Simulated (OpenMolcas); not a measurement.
# CH4Si (SMILES [CH][SiH3]) at 4 levels

Aim: a comparison of 4 runs (UHF/6-31G, CASSCF(8,7)/6-31G, MC-PDFT[tOreLYP](8,7)/6-31G, MC-PDFT[tPBE](8,7)/6-31G) of CH4Si. 

The results are computed with OpenMolcas 26.06.

**1. The molecule**

The species is CH4Si (6 atoms), meant as a triplet with charge 0. As SMILES, `[CH][SiH3]`. Geometry: relaxed at GFN2-xTB.

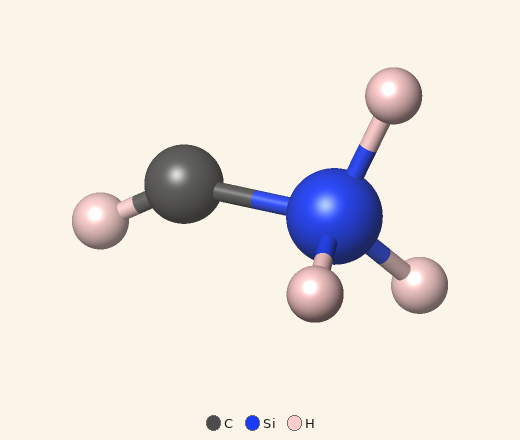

Viewed from a chosen angle; carbon dark grey, silicon blue, hydrogen pink.

**2. The energy at UHF/6-31G (run 1)**

File step1.input:

```
&GATEWAY
Coord
6
angstrom
C        0.667310      -0.852170       0.734600
Si      -0.258900       0.404300      -0.178590
H        1.137890      -1.813490       0.730980
H       -1.544120      -0.143200      -0.644620
H        0.511450       0.860970      -1.347520
H       -0.513620       1.543590       0.705170
Basis=6-31G
Group=NoSym
&SEWARD
&SCF
UHF
Spin=3
PrOrbitals=1 1
```

Started as:

```sh
$ export MOLCAS_MEM=1860
$ pymolcas step1.input > step1.log
```

Standard output:

```text
--- Start Module: gateway ---
[...]
--- Stop Module: gateway /rc=_RC_ALL_IS_WELL_ ---
--- Start Module: seward ---
[...]
      Basis functions           30
--- Stop Module: seward /rc=_RC_ALL_IS_WELL_ ---
--- Start Module: scf ---
[...]
       Convergence after  15 Iterations
[...]
::    Total SCF energy                               -328.9499628425
[...]
      Total spin, S                                     1.0086050791
[...]
      Total electronic charge=   24.000000
      Total            charge=   -0.000000
[...]
      Dipole Moment (debye):
      Origin of the operator (angstrom)=    0.0080    0.0349    0.0740
                   X=  8.7492E-02               Y= -3.8189E-01               Z= -2.9681E-01           Total=  4.9152E-01
      Quadrupole Moment (debye*angstrom):
[...]
--- Stop Module: scf /rc=_RC_ALL_IS_WELL_ ---
[...]
```

Wall time 1.6 s (1 thread of Arm Neoverse V2, shared host); peak memory 0.37 GiB.

**3. The energy at CASSCF(8,7)/6-31G (run 9)**

File step9.input:

```
&gateway
 coord
 6
 angstrom
 C        0.667310      -0.852170       0.734600
 Si      -0.258900       0.404300      -0.178590
 H        1.137890      -1.813490       0.730980
 H       -1.544120      -0.143200      -0.644620
 H        0.511450       0.860970      -1.347520
 H       -0.513620       1.543590       0.705170
 basis = 6-31G
 group = NoSym

&seward

&rasscf
 fileorb = $CurrDir/step2.RasOrb
 spin = 3
 nactel = 8 0 0
 inactive = 8
 ras2 = 7
 orblisting = Nothing
```

Started as:

```sh
$ export MOLCAS_MEM=1860
$ pymolcas step9.input > step9.log
```

Standard output:

```text
--- Start Module: gateway ---
[...]
--- Stop Module: gateway /rc=_RC_ALL_IS_WELL_ ---
--- Start Module: seward ---
[...]
      Basis functions           30
--- Stop Module: seward /rc=_RC_ALL_IS_WELL_ ---
--- Start Module: rasscf ---
[...]
      Number of active orbitals                  7
[...]
      Spin quantum number                      1.0
[...]
      Active orbitals                            7
[...]
      Number of CSFs                           588
[...]
      Number of root(s) required                 1
[...]
      Convergence after  5 iterations
[...]
      printout of CI-coefficients larger than  0.05 for root  1
      energy=    -328.981058
      conf/sym  1111111     Coeff  Weight
             1  222uu00  -0.98606 0.97232
           152  202uu20   0.06254 0.00391
      Natural orbitals and occupation numbers for root  1
      sym 1:   1.999482   1.976934   1.979010   0.999813   1.000403   0.026134   0.018224
      ************************************************************************************************************************
      *                                                    Final results                                                     *
[...]
::    RASSCF root number  1 Total energy:   -328.98105768
[...]
      Total electronic charge=   24.000000
      Total            charge=   -0.000000
[...]
      Dipole Moment (debye):
      Origin of the operator (angstrom)=    0.0080    0.0349    0.0740
                   X=  1.2174E-01               Y= -4.2028E-01               Z= -2.5123E-01           Total=  5.0455E-01
      Quadrupole Moment (debye*angstrom):
[...]
--- Stop Module: rasscf /rc=_RC_ALL_IS_WELL_ ---
[...]
```

Run time: 1.6 s. Hardware: 1 thread of Arm Neoverse V2, shared host; peak memory 0.37 GiB.

**4. The energy at MC-PDFT[tOreLYP](8,7)/6-31G (run 12)**

File step12.input:

```
* CH4Si MC-PDFT
>>> EXPORT MOLCAS_PRINT=2

&gateway
  coord
  6
  angstrom
  C        0.667310      -0.852170       0.734600
  Si      -0.258900       0.404300      -0.178590
  H        1.137890      -1.813490       0.730980
  H       -1.544120      -0.143200      -0.644620
  H        0.511450       0.860970      -1.347520
  H       -0.513620       1.543590       0.705170
  basis
  6-31G
  group
  NoSym

&seward

&rasscf
  fileorb
  $CurrDir/step2.RasOrb
  spin
  3
  nactel
  8 0 0
  inactive
  8
  ras2
  7
  orblisting
  Nothing

&mcpdft
  ksdft
  T:OreLYP
```

Started as:

```sh
$ export MOLCAS_MEM=1860
$ pymolcas step12.input > step12.log
```

Standard output:

```text
--- Start Module: gateway ---
[...]
--- Stop Module: gateway /rc=_RC_ALL_IS_WELL_ ---
[...]
      Basis functions           30
[...]
--- Start Module: rasscf ---
[...]
      Number of active orbitals                  7
[...]
      Spin quantum number                      1.0
[...]
      Active orbitals                            7
[...]
      Number of CSFs                           588
[...]
      Number of root(s) required                 1
[...]
      Convergence after  5 iterations
[...]
      printout of CI-coefficients larger than  0.05 for root  1
      energy=    -328.981058
      conf/sym  1111111     Coeff  Weight
             1  222uu00  -0.98606 0.97232
           152  202uu20   0.06254 0.00391
      Natural orbitals and occupation numbers for root  1
      sym 1:   1.999482   1.976934   1.979010   0.999813   1.000403   0.026134   0.018224
      ************************************************************************************************************************
      *                                                    Final results                                                     *
[...]
::    RASSCF root number  1 Total energy:   -328.98105768
[...]
      Total electronic charge=   24.000000
      Total            charge=   -0.000000
[...]
      Dipole Moment (debye):
      Origin of the operator (angstrom)=    0.0080    0.0349    0.0740
                   X=  1.2174E-01               Y= -4.2028E-01               Z= -2.5123E-01           Total=  5.0455E-01
      Quadrupole Moment (debye*angstrom):
[...]
--- Stop Module: rasscf /rc=_RC_ALL_IS_WELL_ ---
--- Start Module: mcpdft ---
[...]
::    MCPDFT root number  1 Total energy:   -329.73317627
--- Stop Module: mcpdft /rc=_RC_ALL_IS_WELL_ ---
[...]
```

It took 2.1 s on 1 thread of Arm Neoverse V2, shared host; peak memory 0.37 GiB.

**5. The energy at MC-PDFT[tPBE](8,7)/6-31G (run 11)**

File step11.input:

```
>>> EXPORT MOLCAS_PRINT=2

&gateway
  coord
  6
  angstrom
  C        0.667310      -0.852170       0.734600
  Si      -0.258900       0.404300      -0.178590
  H        1.137890      -1.813490       0.730980
  H       -1.544120      -0.143200      -0.644620
  H        0.511450       0.860970      -1.347520
  H       -0.513620       1.543590       0.705170
  basis=6-31G
  group=NoSym

&seward

&rasscf
  fileorb=$CurrDir/step2.RasOrb
  spin=3
  nactel=8 0 0
  inactive=8
  ras2=7
  orblisting=Nothing

&mcpdft
  ksdft=T:PBE
```

Started as:

```sh
$ export MOLCAS_MEM=1860
$ pymolcas step11.input > step11.log
```

Standard output:

```text
--- Start Module: gateway ---
[...]
--- Stop Module: gateway /rc=_RC_ALL_IS_WELL_ ---
[...]
      Basis functions           30
[...]
--- Start Module: rasscf ---
[...]
      Number of active orbitals                  7
[...]
      Spin quantum number                      1.0
[...]
      Active orbitals                            7
[...]
      Number of CSFs                           588
[...]
      Number of root(s) required                 1
[...]
      Convergence after  5 iterations
[...]
      printout of CI-coefficients larger than  0.05 for root  1
      energy=    -328.981058
      conf/sym  1111111     Coeff  Weight
             1  222uu00  -0.98606 0.97232
           152  202uu20   0.06254 0.00391
      Natural orbitals and occupation numbers for root  1
      sym 1:   1.999482   1.976934   1.979010   0.999813   1.000403   0.026134   0.018224
      ************************************************************************************************************************
      *                                                    Final results                                                     *
[...]
::    RASSCF root number  1 Total energy:   -328.98105768
[...]
      Total electronic charge=   24.000000
      Total            charge=   -0.000000
[...]
      Dipole Moment (debye):
      Origin of the operator (angstrom)=    0.0080    0.0349    0.0740
                   X=  1.2174E-01               Y= -4.2028E-01               Z= -2.5123E-01           Total=  5.0455E-01
      Quadrupole Moment (debye*angstrom):
[...]
--- Stop Module: rasscf /rc=_RC_ALL_IS_WELL_ ---
--- Start Module: mcpdft ---
[...]
::    MCPDFT root number  1 Total energy:   -329.55690811
--- Stop Module: mcpdft /rc=_RC_ALL_IS_WELL_ ---
[...]
```

Run time: 2.1 s. Hardware: 1 thread of Arm Neoverse V2, shared host; peak memory 0.37 GiB.

**6. Overview of the runs**

```
run                        level      active rule  inactive  number of roots  energy (Eh)  dipole moment (D) of the reference  wall time
  1                    UHF/6-31G                –         –                –  -328.949963                                0.49      1.6 s
  9            CASSCF(8,7)/6-31G  frontier window         8                1  -328.981058                                0.50      1.6 s
 12  MC-PDFT[tOreLYP](8,7)/6-31G  frontier window         8                1  -329.733176                                0.50      2.1 s
 11     MC-PDFT[tPBE](8,7)/6-31G  frontier window         8                1  -329.556908                                0.50      2.1 s
```

**7. Results**

```
                                                        quantity          value
                  run 11, MC-PDFT[tPBE](8,7)/6-31G: total energy  -329.55691 Eh
run 11, MC-PDFT[tPBE](8,7)/6-31G: dipole moment (CASSCF density)         0.50 D
```

All runs together took 7.5 s, the longest 2.1 s.
